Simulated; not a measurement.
# Cs2Sb3: what a guessed cell relaxes into, part 4 of 4

The task: take a trial cell of Cs2Sb3 to zero force and stress.

DFT PBE, scalar-relativistic, plane waves, PAW. The steps go on from the part before.

### Step 5. Relaxation on the finer mesh

The end of the coarse run is made exact in the group found at a tolerance of 0.06 Å and reduced to its primitive cell.

The input, input.yaml:

```yaml
crystal:
  lattice:
    - [5.3155313879, 0.0, 0.0]
    - [0.0, 4.3392947026, 5.9981752572]
    - [0.0, -4.3392947026, 5.9981752572]
  atoms:
    - { symbol: Cs, position: [0.0, 0.9397875458, 0.9397875458] }
    - { symbol: Cs, position: [0.5, 0.385121374, 0.385121374] }
    - { symbol: Sb, position: [0.0, 0.4758964787, 0.791905293] }
    - { symbol: Sb, position: [0.0, 0.791905293, 0.4758964787] }
    - { symbol: Sb, position: [0.5, 0.7122893085, 0.7122893085] }
basis:
  ecutwfc: 420
kpoints:
  mp_grid: { grid: [8, 6, 6] }
hamiltonian:
  xc: pbe
scf:
  occupations: { method: gaussian, width: 0.1 }
output:
  forces: true
  stress: true
  eigenvalues: true
  write_density: true
  write_potential: true
  elf: true
  volumetric_format: npy
relax:
  adjacent_minimum: "off"
  f_tol: 0.01
  max_steps: 80
  cell: { stress_tol: 0.05 }
```

Launch:

```console
> dft run input.yaml --threads 1 --pin off --max-ram 2560MiB --backend cpu --events-out ev --progress --plain --runs-dir out
```

The program printed:

```text
Warning: RAYON_NUM_THREADS=1 ignored (pool sized by the plan → 1); use --threads N
Engine: dft, aarch64-unknown-linux-gnu
Pseudopotentials: kind: paw
Pseudopotential: Cs, paw, valence charge 9, recommended cutoff 420 eV (normal), Cs.paw
Pseudopotential: Sb, paw, valence charge 15, recommended cutoff 420 eV (normal), Sb.paw
Functional definition: PBE
  parameter kappa = 0.804
  parameter beta = 0.06672455060314922
  exchange = pbe_x(kappa = kappa, mu = beta*pi^2/3)
  correlation = pbe_c(beta = beta)
Crystal: 5 atoms, lattice volume = 276.704 Å³
Basis set: ecut = 420 eV, 5423 PW (Γ), exchange–correlation on 72×100×100 points (8 copies of the dense FFT grid, shifted against one another)
Bands: 38, of which v1, the nominal top of the filled ones, is band 32 counted from 1 (31 counted from 0)
Symmetry: 4 space group operations
Space group: Amm2 (ITA 38), of the structure as read, at distance tolerance 6.5e-5 Å
k-points: 65 of 288 (time reversal used)
Non-local potential: Cs, projectors of the file, l = 0: 3, l = 1: 2, l = 2: 2, l = 3: 2
Non-local potential: Sb, projectors of the file, l = 0: 2, l = 1: 2, l = 2: 2, l = 3: 2
PAW form: soft (Blöchl's): semilocal exchange-correlation on the pseudo side does not see the compensation charge
PAW one-centre angular grid: Cs, 194 points (default); XC on 64 Gauss nodes
PAW one-centre angular grid: Sb, 590 points (default); XC on 64 Gauss nodes
Initial density: superposition of atomic densities (neutral atoms: chi_scale 0, normalization atom), corrected by the library's trained network
Initial wavefunctions: pseudopotential atomic-orbital guess
Functional: x = pbe(κ = 0.804, μ = 0.2195149727645171), c = pbe(β = 0.06672455060314922)
SCF iter   1: F=—  HF=-30796.253246 eV  |F-HF|=—  |Δ(HF+E_count)|=         —  Δρ=2.20e-3  dr2=3.02e-2  ethr=1.77e-3  ⟨swp⟩=9.1  Hψ=11637  notcnv=0
preconditioner: auto → LDOS  [metal: Δε(μ)=0.026 eV  Ē_g=8.559 eV  σ=0.100 eV  W_gap=0.14  n_scr=44 (ndim 8)  ℏωp=12.0 eV  f_vac=0.199  D(μ)=2.50/eV (n_scr^D=8)  β→1.0]
SCF iter   2: F=—  HF=-30796.259230 eV  |F-HF|=—  |Δ(HF+E_count)|=   5.98e-3  Δρ=1.93e-3  dr2=2.82e-2  ethr=4.80e-5  ⟨swp⟩=2.9  Hψ=5461  notcnv=0  defer=130
SCF iter   3: F=—  HF=-30796.251323 eV  |F-HF|=—  |Δ(HF+E_count)|=   7.91e-3  Δρ=3.17e-4  dr2=4.26e-4  ethr=4.48e-5  ⟨swp⟩=2.0  Hψ=4429  notcnv=0  defer=130
SCF iter   4: F=—  HF=-30796.251498 eV  |F-HF|=—  |Δ(HF+E_count)|=   1.75e-4  Δρ=1.13e-4  dr2=5.33e-5  ethr=6.76e-7  ⟨swp⟩=2.0  Hψ=4393  notcnv=0  defer=130
SCF iter   5: F=—  HF=-30796.251586 eV  |F-HF|=—  |Δ(HF+E_count)|=   8.73e-5  Δρ=3.41e-5  dr2=4.53e-6  ethr=8.47e-8  ⟨swp⟩=2.0  Hψ=4515  notcnv=0  defer=130
SCF iter   6: F=—  HF=-30796.251590 eV  |F-HF|=—  |Δ(HF+E_count)|=   4.17e-6  Δρ=1.18e-5  dr2=8.50e-7  ethr=7.20e-9  ⟨swp⟩=2.0  Hψ=4383  notcnv=0  defer=130
SCF iter   7: F=-30796.251590 eV  HF=-30796.251590 eV  |F-HF|=3.91e-8  |Δ(HF+E_count)|=   2.73e-7  Δρ=3.95e-6  dr2=6.02e-8  ethr=1.59e-10  ⟨swp⟩=15.5  Hψ=21329  notcnv=0
SCF 1 converged in 7 iterations: F = -30796.251590 eV  dr2 = 6.02e-8
relax step   1: F+E_penalty+E_count = -30796.25159011 eV  Δ(F+E_penalty+E_count) = +0.000e0 eV  max|allowed force component| = 4.080e-1 eV/Å  Δτ_max = 0.0000 Å  P = -0.148 GPa  Ω = 276.704 Å³  (7 SCF iters, dr2 threshold 1.00e-7 eV, accepted)
Crystal: 5 atoms, lattice volume = 272.254 Å³
Basis set: ecut = 420 eV, 5339 PW (Γ), exchange–correlation on 72×100×100 points (8 copies of the dense FFT grid, shifted against one another)
Initial density: handed on by an earlier stage of this run
Initial wavefunctions: those handed on with the density
iter 1 solved again at ethr=1.19e-5 eV; its pass at ethr=3.10e-3 eV (dr2=7.51e-3 eV) is discarded
SCF iter   1: F=—  HF=-30796.295796 eV  |F-HF|=—  |Δ(HF+E_count)|=         —  Δρ=1.54e-3  dr2=8.05e-3  ethr=1.19e-5  ⟨swp⟩=2.5  Hψ=14008  notcnv=0
preconditioner: auto → LDOS  [metal: Δε(μ)=0.011 eV  Ē_g=8.545 eV  σ=0.100 eV  W_gap=0.06  n_scr=44 (ndim 8)  ℏωp=12.1 eV  f_vac=0.191  D(μ)=2.56/eV (n_scr^D=8)  β→1.0]
SCF iter   2: F=—  HF=-30796.295064 eV  |F-HF|=—  |Δ(HF+E_count)|=   7.32e-4  Δρ=1.01e-3  dr2=4.59e-3  ethr=1.19e-5  ⟨swp⟩=2.0  Hψ=4523  notcnv=0
SCF iter   3: F=—  HF=-30796.293684 eV  |F-HF|=—  |Δ(HF+E_count)|=   1.38e-3  Δρ=2.18e-4  dr2=1.70e-4  ethr=7.29e-6  ⟨swp⟩=2.0  Hψ=4522  notcnv=0
SCF iter   4: F=—  HF=-30796.293747 eV  |F-HF|=—  |Δ(HF+E_count)|=   6.35e-5  Δρ=5.47e-5  dr2=8.23e-6  ethr=2.70e-7  ⟨swp⟩=2.0  Hψ=4496  notcnv=0
SCF iter   5: F=—  HF=-30796.293752 eV  |F-HF|=—  |Δ(HF+E_count)|=   4.97e-6  Δρ=2.35e-5  dr2=1.84e-6  ethr=1.31e-8  ⟨swp⟩=2.0  Hψ=4523  notcnv=0
SCF iter   6: F=-30796.293752 eV  HF=-30796.293752 eV  |F-HF|=5.28e-8  |Δ(HF+E_count)|=   6.17e-8  Δρ=4.61e-6  dr2=4.34e-8  ethr=7.94e-10  ⟨swp⟩=14.5  Hψ=20505  notcnv=0
SCF 2 converged in 6 iterations: F = -30796.293752 eV  dr2 = 4.34e-8
relax step   2: F+E_penalty+E_count = -30796.29375227 eV  Δ(F+E_penalty+E_count) = -4.216e-2 eV  max|allowed force component| = 2.675e-1 eV/Å  Δτ_max = 0.0435 Å  P = -0.265 GPa  Ω = 272.254 Å³  energy of the carried Pulay correction = +2.998e-4 eV  (6 SCF iters, dr2 threshold 5.00e-7 eV, accepted)
Crystal: 5 atoms, lattice volume = 270.736 Å³
Basis set: ecut = 420 eV, 5323 PW (Γ), exchange–correlation on 72×100×100 points (8 copies of the dense FFT grid, shifted against one another)
iter 1 solved again at ethr=2.46e-6 eV; its pass at ethr=3.10e-3 eV (dr2=1.55e-3 eV) is discarded
SCF iter   1: F=—  HF=-30796.302867 eV  |F-HF|=—  |Δ(HF+E_count)|=         —  Δρ=5.38e-4  dr2=1.39e-3  ethr=2.46e-6  ⟨swp⟩=2.9  Hψ=13603  notcnv=0
preconditioner: auto → LDOS  [metal: Δε(μ)=0.007 eV  Ē_g=8.568 eV  σ=0.100 eV  W_gap=0.04  n_scr=44 (ndim 8)  ℏωp=12.2 eV  f_vac=0.191  D(μ)=2.80/eV (n_scr^D=8)  β→1.0]
SCF iter   2: F=—  HF=-30796.302791 eV  |F-HF|=—  |Δ(HF+E_count)|=   7.55e-5  Δρ=3.87e-4  dr2=7.84e-4  ethr=2.21e-6  ⟨swp⟩=2.0  Hψ=4524  notcnv=0
SCF iter   3: F=—  HF=-30796.302589 eV  |F-HF|=—  |Δ(HF+E_count)|=   2.02e-4  Δρ=9.31e-5  dr2=4.38e-5  ethr=1.24e-6  ⟨swp⟩=2.0  Hψ=4521  notcnv=0
SCF iter   4: F=—  HF=-30796.302664 eV  |F-HF|=—  |Δ(HF+E_count)|=   7.48e-5  Δρ=2.42e-5  dr2=2.19e-6  ethr=6.95e-8  ⟨swp⟩=2.0  Hψ=4390  notcnv=0
SCF iter   5: F=-30796.302664 eV  HF=-30796.302664 eV  |F-HF|=8.29e-8  |Δ(HF+E_count)|=   1.74e-7  Δρ=8.58e-6  dr2=2.62e-7  ethr=7.94e-10  ⟨swp⟩=14.3  Hψ=20437  notcnv=0
SCF 3 converged in 5 iterations: F = -30796.302664 eV  dr2 = 2.62e-7
relax step   3: F+E_penalty+E_count = -30796.30266408 eV  Δ(F+E_penalty+E_count) = -8.912e-3 eV  max|allowed force component| = 6.157e-2 eV/Å  Δτ_max = 0.0148 Å  P = -0.058 GPa  Ω = 270.736 Å³  energy of the carried Pulay correction = +4.031e-4 eV  (5 SCF iters, dr2 threshold 5.00e-7 eV, accepted)
[... 9 lines left out ...]
relax step   4: F+E_penalty+E_count = -30796.30362545 eV  Δ(F+E_penalty+E_count) = -9.614e-4 eV  max|allowed force component| = 1.899e-2 eV/Å  Δτ_max = 0.0102 Å  P = +0.024 GPa  Ω = 270.414 Å³  energy of the carried Pulay correction = +4.251e-4 eV  (5 SCF iters, dr2 threshold 2.37e-7 eV, accepted)
[... 10 lines left out ...]
relax step   5: F+E_penalty+E_count = -30796.30384172 eV  Δ(F+E_penalty+E_count) = -2.163e-4 eV  max|allowed force component| = 1.110e-2 eV/Å  Δτ_max = 0.0103 Å  P = +0.020 GPa  Ω = 270.722 Å³  energy of the carried Pulay correction = +4.041e-4 eV  (6 SCF iters, dr2 threshold 2.25e-8 eV, accepted)
[... 11 lines left out ...]
relax step   6: F+E_penalty+E_count = -30796.30393362 eV  Δ(F+E_penalty+E_count) = -9.189e-5 eV  max|allowed force component| = 2.368e-3 eV/Å  Δτ_max = 0.0183 Å  P = -0.002 GPa  Ω = 271.579 Å³  energy of the carried Pulay correction = +3.456e-4 eV  (6 SCF iters, dr2 threshold 7.70e-9 eV, accepted)
Basis set: ecut = 420 eV, 5343 PW (Γ), exchange–correlation on 72×108×108 points (8 copies of the dense FFT grid, shifted against one another)
Initial wavefunctions: pseudopotential atomic-orbital guess (no wavefunctions were taken with the density)
iter 1 solved again at ethr=6.17e-7 eV; its pass at ethr=3.10e-3 eV (dr2=3.89e-4 eV) is discarded
SCF iter   1: F=—  HF=-30796.303461 eV  |F-HF|=—  |Δ(HF+E_count)|=         —  Δρ=2.12e-5  dr2=1.49e-7  ethr=6.17e-7  ⟨swp⟩=3.4  Hψ=17898  notcnv=0
eigensolver tolerance schedule: the retry pair's looser diagonalisation over-reported the residual by 2599.69 of it (diagonalisation noise at 1.07 of the residual, at the tolerance the schedule requests for it); recorded, not acted on — ethr = c·dr2/N_el stays at c = 1.0e-1
preconditioner: auto → LDOS  [metal: Δε(μ)=0.007 eV  Ē_g=8.580 eV  σ=0.100 eV  W_gap=0.04  n_scr=44 (ndim 8)  ℏωp=12.1 eV  f_vac=0.195  D(μ)=2.70/eV (n_scr^D=8)  β→1.0]
SCF iter   2: F=—  HF=-30796.303533 eV  |F-HF|=—  |Δ(HF+E_count)|=   7.21e-5  Δρ=1.31e-6  dr2=4.32e-9  ethr=2.37e-10  ⟨swp⟩=3.5  Hψ=5231  notcnv=0
SCF iter   3: F=—  HF=-30796.303533 eV  |F-HF|=—  |Δ(HF+E_count)|=  4.44e-10  Δρ=4.55e-7  dr2=1.01e-9  ethr=6.86e-12  ⟨swp⟩=2.0  Hψ=4524  notcnv=0
SCF iter   4: F=—  HF=-30796.303533 eV  |F-HF|=—  |Δ(HF+E_count)|=  1.31e-10  Δρ=1.68e-7  dr2=1.11e-10  ethr=1.61e-12  ⟨swp⟩=2.0  Hψ=4523  notcnv=0
SCF iter   5: F=-30796.303533 eV  HF=-30796.303533 eV  |F-HF|=7.28e-12  |Δ(HF+E_count)|=  2.18e-11  Δρ=3.73e-8  dr2=5.82e-12  ethr=1.00e-12  ⟨swp⟩=9.6  Hψ=13535  notcnv=0
SCF 7 converged in 5 iterations: F = -30796.303533 eV  dr2 = 5.82e-12
relax step   7: F+E_penalty+E_count = -30796.30353317 eV  Δ(F+E_penalty+E_count) = +4.004e-4 eV  max|allowed force component| = 2.344e-3 eV/Å  Δτ_max = 0.0000 Å  P = -0.002 GPa  Ω = 271.579 Å³  stress off target by 8.79e-3 GPa  SCF on the basis re-selected at this cell (its energy is not comparable with the rows above)  (5 SCF iters)
basis re-selected at this cell: Δ(F+E_penalty+E_count) = +4.004e-4 eV, ΔP = +0.000 GPa vs the last step (what re-selecting the basis moved, of the pressure what is left beyond the Pulay correction that the steps carried, after the strain that the cell walked since its last selection, with what the two solves' SCF thresholds leave and, on support functions, any second-order correction that the steps lacked; it is no measure of the basis error at this ecutwfc). The dense FFT grid was sized anew with the basis: this SCF ran on 36×54×54 points, the steps before it on 36×50×50, so part of this shift can come from that change (see relax.cell in the input reference). This SCF's stress stands 8.79e-3 GPa from its target on what of the cell is left free (relax.cell.stress_tol is 5.00e-2 GPa) and its largest allowed force component is 2.34e-3 eV/Å (relax.f_tol is 1.00e-2 eV/Å): within both
SCF converged after 5 iterations
Free energy (F): -30796.303533 eV
Harris-Foulkes:  -30796.303533 eV  (|F-HF|=7.28e-12)
Internal energy: -30796.290052 eV  (E = F + TS)
E sigma→0 (E₀):  -30796.296793 eV
Entropy (-TS):   -0.013481 eV (-2.696 meV/atom)
Fermi energy:    4.703831 eV
--- Per-component energies (eV) ---
  E_band       = -834.692283
  E_kinetic    = 904.721111
  E_local      = -8245.757079  (includes V_loc(G=0)·N_el)
  E_nonlocal   = 1146.976140
  E_hartree    = 3712.807361
  E_xc         = -762.995334
  E_vxc        = -540.292229  (∫ρ·V_xc dr)
  E_paw        = -23860.038286  (= ΣΔE_a)
  E_vpaw       = -1525.954932  (= ΣTr[D̂ρ^β])
  E_aug_tail   = -0.000007  (compensation charges beyond the density's cutoff)
  E_ewald      = -3692.003958
  E_smearing   = -0.013481  (= −TS)
  E_closure    = -0.000000  (closes the sum)
  Σ components = -30796.303533   (vs F -30796.303533, Δ=0.00e0)
--- Forces (eV/Å), atoms counted from 1 ---
  atom   1  Cs     0.00000000     0.00000000    -0.00234379
  atom   2  Cs     0.00000000     0.00000000    -0.00055005
  atom   3  Sb    -0.00000000     0.00219224     0.00213066
  atom   4  Sb     0.00000000    -0.00219224     0.00213066
  atom   5  Sb     0.00000000     0.00000000    -0.00136582
  max |Σ_I F_I| component: 1.66e-6 eV/Å
--- Stress (GPa, compression-positive) ---
       -0.008786       0.000000       0.000000
        0.000000       0.007437       0.000000
        0.000000       0.000000      -0.005387
  P = ⅓ Tr σ = -0.0022 GPa (-0.022 kbar)
--- Band table (eV; the first three rows and the last of 65) ---
  k-point 0: bands = ["-24.0323", "-24.0317", "-23.9938", "-23.9807", "-23.8876", "-23.8846", "-23.8577", "-23.8496", "-23.8145", "-23.7926", "-23.7613", "-23.7457", "-23.7376", "-23.7275", "-23.6800", "-18.0918", "-17.6298", "-6.2653", "-4.9636", "-4.8725", "-4.8615", "-4.5638", "-4.5157", "-4.4874", "-3.0060", "-2.2946", "1.2976", "2.0747", "3.1479", "3.6528", "4.2458", "4.7932", "5.5243", "6.4595", "6.7591", "6.8408", "7.0383", "7.8124"]
  k-point 1: bands = ["-24.0323", "-24.0317", "-23.9938", "-23.9807", "-23.8876", "-23.8846", "-23.8577", "-23.8496", "-23.8145", "-23.7926", "-23.7613", "-23.7457", "-23.7376", "-23.7275", "-23.6800", "-18.0918", "-17.6298", "-6.2796", "-4.9599", "-4.8710", "-4.8608", "-4.5561", "-4.5055", "-4.4877", "-2.9966", "-2.3034", "1.2918", "2.1131", "3.1257", "3.6040", "4.2532", "4.7779", "5.4446", "6.2018", "6.7824", "6.9067", "7.2844", "7.9118"]
  k-point 2: bands = ["-24.0323", "-24.0317", "-23.9938", "-23.9807", "-23.8876", "-23.8846", "-23.8577", "-23.8496", "-23.8145", "-23.7926", "-23.7613", "-23.7457", "-23.7376", "-23.7275", "-23.6800", "-18.0918", "-17.6299", "-6.3071", "-4.9488", "-4.8720", "-4.8593", "-4.5574", "-4.4884", "-4.4694", "-2.9768", "-2.3213", "1.2802", "2.2080", "3.0540", "3.4941", "4.2789", "4.7488", "5.3050", "5.9767", "6.8330", "7.0360", "7.5110", "8.0235"]
  k-point 64: bands = ["-24.0514", "-24.0290", "-23.9960", "-23.9384", "-23.9121", "-23.8854", "-23.8613", "-23.8469", "-23.8149", "-23.7990", "-23.7537", "-23.7506", "-23.7305", "-23.7263", "-23.6806", "-18.0866", "-17.6239", "-5.5422", "-5.0202", "-4.9631", "-4.9210", "-4.7759", "-4.5856", "-4.2702", "-3.9944", "-2.6576", "1.6921", "2.0789", "2.6951", "2.8090", "4.5583", "5.7466", "6.8516", "6.9272", "6.9683", "7.5984", "7.6391", "7.7664"]
--- Relaxed structure (6 steps of the walk, 6 accepted, 1 SCFs on fresh bases) ---
  F+E_penalty+E_count = -30796.30353317 eV   max|allowed force component| = 2.344e-3 eV/Å   (the final SCF, on the basis selected at the relaxed cell)
  cell:  # Å, volume = 271.5792 Å³
    - [5.121537673834362, 0.0, 0.0]
    - [0.0, 4.351158794863015, 6.093420394506474]
    - [0.0, -4.351158794863015, 6.093420394506474]
  atoms:
    - { symbol: Cs, position: [-1.6654303802364167e-222, 0.9385986316207243, 0.9385986316207243] }
    - { symbol: Cs, position: [0.5, 0.3886768905956409, 0.3886768905956409] }
    - { symbol: Sb, position: [6.661721520945667e-222, 0.4703369687390345, 0.7925739399374224] }
    - { symbol: Sb, position: [-1.6654303802364167e-222, 0.7925739399374224, 0.4703369687390345] }
    - { symbol: Sb, position: [0.5, 0.7148135691071776, 0.7148135691071776] }
```

Run time: 14 min. Hardware: 1 thread of Arm Neoverse N1, shared host; peak memory 0.77 GiB.

Relaxation path:

| step | energy from step 1 (eV/cell) | largest force component (eV/Å) | pressure (GPa) | volume (Å³) |
| --- | --- | --- | --- | --- |
| 1 | 0.0000 | 0.4080 | -0.15 | 276.70 |
| 2 | -0.0422 | 0.2675 | -0.26 | 272.25 |
| 3 | -0.0511 | 0.0616 | -0.06 | 270.74 |
| 4 | -0.0520 | 0.0190 | 0.02 | 270.41 |
| 5 | -0.0523 | 0.0111 | 0.02 | 270.72 |
| 6 | -0.0523 | 0.0024 | 0.00 | 271.58 |
| 7 | -0.0519 | 0.0023 | 0.00 | 271.58 |

Step 1 is the start. Step 7 repeats the geometry before it on a plane-wave basis chosen anew for that cell, so its energy need not be comparable with the rows above.

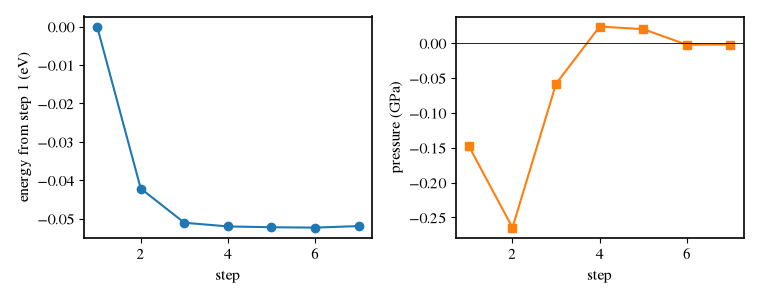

Energy and pressure along the relaxation.

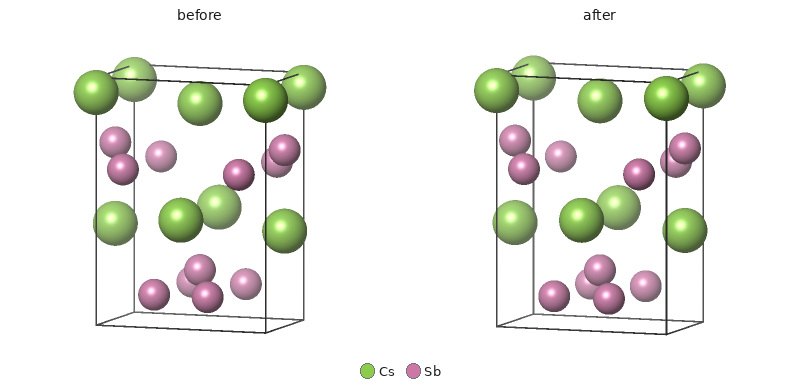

Before and after, at one scale.

Lengths and angles in the start's conventional setting:

|  | before | after | change |
| --- | --- | --- | --- |
| a (Å) | 5.316 | 5.122 | -3.6 % |
| b (Å) | 8.679 | 8.702 | +0.3 % |
| c (Å) | 11.996 | 12.187 | +1.6 % |
| volume (Å³/atom) | 55.34 | 54.32 | -1.9 % |
| shortest distance (Å) | 2.743 | 2.804 | +2.2 % |
| space group (0.01 Å) | Amm2 | Amm2 | same |

Forces and stress were held to the start's 4 operations: a distortion of lower symmetry was not tested.

Axes a, b and c in the maps are those of this run's conventional cell (a, b, c = 5.122, 8.702, 12.187 Å).

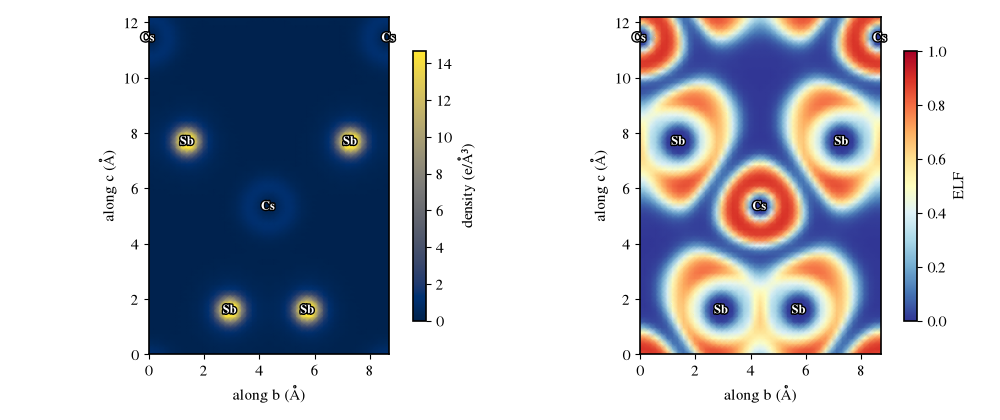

Density (left) and ELF (right) in a lattice plane of the grid's cell (edges 8.70 and 12.19 Å, at 0.000 of the third edge), which holds Cs and Sb. Only atoms in the plane are labelled; the density scale stops at 14.67 e/Å³. Both are smooth fields of the valence electrons: close to the nuclei they are not physical.

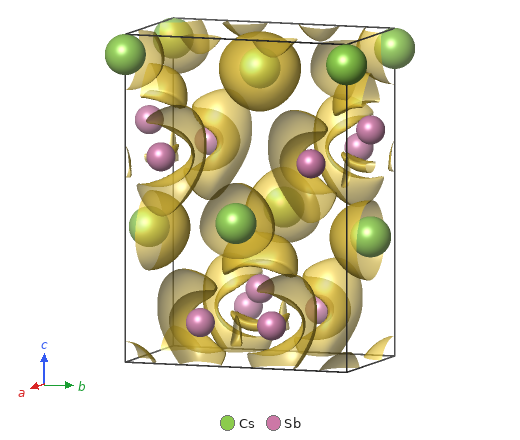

Surface of ELF = 0.58, drawn in one cell.

Maxima of ELF outside the ion cores: 0.86 beside Sb, off the lines to its neighbours, 1.5 Å from Sb; 0.64 on the Sb–Sb line, 1.5 Å from Sb.

### Step 6. Summary of results

This closing draws on all 4 parts. Changes of volume or cell count from the first structure of part 1.

| quantity | value |
| --- | --- |
| symmetry at the end (tolerance 0.05 Å) | space group Amm2 (No. 38) |
| conventional cell | a = 5.122 Å, b = 8.702 Å, c = 12.187 Å, α = 90.00°, β = 90.00°, γ = 90.00° |
| volume | 54.32 Å³/atom |
| energy over the elements | -0.26 eV/atom |
| gap on the mesh | none (metal) |

What this shows: The space group Amm2 (No. 38) is kept, and the volume per atom shrinks by 21.3 % from the first guess. It lies below the elements, which doesn't yet make it stable: competing phases were not computed in this session. No finished test with a distortion of lower symmetry is shown, so the end may be a saddle point. The runs treat Sb without spin-orbit coupling.
